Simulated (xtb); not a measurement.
# doublet WNH2SClO+ at GFN0-xTB

We compute energy and gradient of doublet WNH2SClO+. 

The calculation is run with xtb 6.7.1.

2 further runs of the same task are left out: 2 set aside as unsound or not needed.

### Step 1. The structure to begin with

The species is WNH2SClO+ (7 atoms), meant as a doublet with charge +1. As SMILES of the parent species, `[NH2][W](=[O])(=[S])[Cl]`. Geometry: a GFN2-xTB relaxation, a rough one for these elements and not checked as a minimum. This is one conformer, not always the lowest. That shape belongs to the parent species and isn't relaxed for this state.

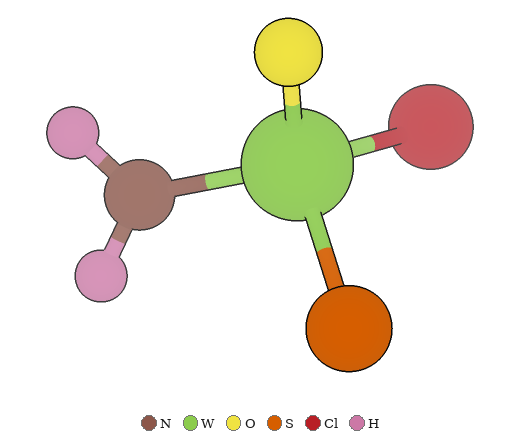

Viewed from a chosen angle; nitrogen brown, tungsten green, oxygen yellow, sulfur orange, chlorine red, hydrogen pink.

### Step 2. Energy and forces at GFN0-xTB

in.coord

```
$coord angs
    -0.5927800     0.6875000     0.8389800  N
     0.4474400    -0.3775600    -0.4352800  W
     1.5857500    -1.2859600     0.4038900  O
    -0.9914600    -1.6754600    -1.4337100  S
     1.4146000     0.8355700    -1.9722200  Cl
    -1.6070500     0.8488100     0.8290100  H
    -0.2565100     0.9671100     1.7693300  H
$end
```

Started as:

```bash
$ xtb in.coord --chrg 1 --uhf 1 --gfn 0 --grad | tee run.log
```

Output:

```text
* xtb version 6.7.1
[...]
          :  # basis functions                  42          :
[...]
          :  # electrons                        31          :
[...]
 Zeroth order Hamiltonian       ...        0 min,  0.000 sec ( 10.148%)
[...]
         ::                     SUMMARY                     ::
         :::::::::::::::::::::::::::::::::::::::::::::::::::::
         :: total energy             -15.841465153035 Eh    ::
         :: gradient norm              0.035226624268 Eh/a0 ::
         :: HOMO-LUMO gap              4.794918385763 eV    ::
         ::.................................................::
         :: H0 energy                -16.819489404045 Eh    ::
         :: repulsion energy           0.096060241592 Eh    ::
         :: electrostat energy         0.884101633889 Eh    ::
         :: -> Gsolv                   0.000000000000 Eh    ::
         ::    -> Gsasa                0.000000000000 Eh    ::
         ::    -> Gshift               0.000000000000 Eh    ::
         :: dispersion energy         -0.002137624470 Eh    ::
         :: short-range corr.         -0.000000000000 Eh    ::
         :: add. restraining           0.000000000000 Eh    ::
         :: total charge               1.000000000000 e     ::
         :::::::::::::::::::::::::::::::::::::::::::::::::::::
[...]
        16        1.0353           -0.4176794             -11.3656 (HOMO)
        17                         -0.2414694              -6.5707 (LUMO)
[...]
     #   Z          covCN         q      C6AA      α(0)
     1   7 N        2.598    -1.358    73.409    12.827
     2  74 W        3.524     1.743   297.597    39.620
     3   8 O        0.830    -0.502    23.760     6.540
     4  16 S        0.947    -0.005   139.159    19.956
     5  17 Cl       0.866    -0.087    99.862    15.276
     6   1 H        0.860     0.593     0.245     0.775
     7   1 H        0.860     0.616     0.228     0.749
[...]
     #   Z sym  total        # sym  WBO       # sym  WBO       # sym  WBO
 ---------------------------------------------------------------------------
     1   7 N    2.854 --     7 H    0.962     6 H    0.958     2 W    0.871
     2  74 W    4.873 --     3 O    1.639     4 S    1.339     5 Cl   0.994
                             1 N    0.871
     3   8 O    1.866 --     2 W    1.639     4 S    0.158
     4  16 S    1.571 --     2 W    1.339     3 O    0.158
     5  17 Cl   1.120 --     2 W    0.994
     6   1 H    0.982 --     1 N    0.958
     7   1 H    0.984 --     1 N    0.962
 ---------------------------------------------------------------------------
[...]
          | TOTAL ENERGY              -15.841465153035 Eh   |
          | GRADIENT NORM               0.035226624268 Eh/α |
          | HOMO-LUMO GAP               4.794918385763 eV   |
           -------------------------------------------------
[...]
```

Standard error:

```text
normal termination of xtb
```

Wall time 0.04 s (1 thread of Intel Xeon Platinum 8488C (Sapphire Rapids), shared host).

### Step 3. Outcome

At GFN0-xTB:

| quantity | value |
| --- | --- |
| total energy | -15.84147 Eh |
| HOMO energy (partly filled) | -11.37 eV |
| LUMO energy | -6.57 eV |
| dispersion energy | -5.61 kJ/mol |
| largest force on an atom | 1.444 eV/Å |
| mean polarisability (D4 model) | 95.7 bohr³ |
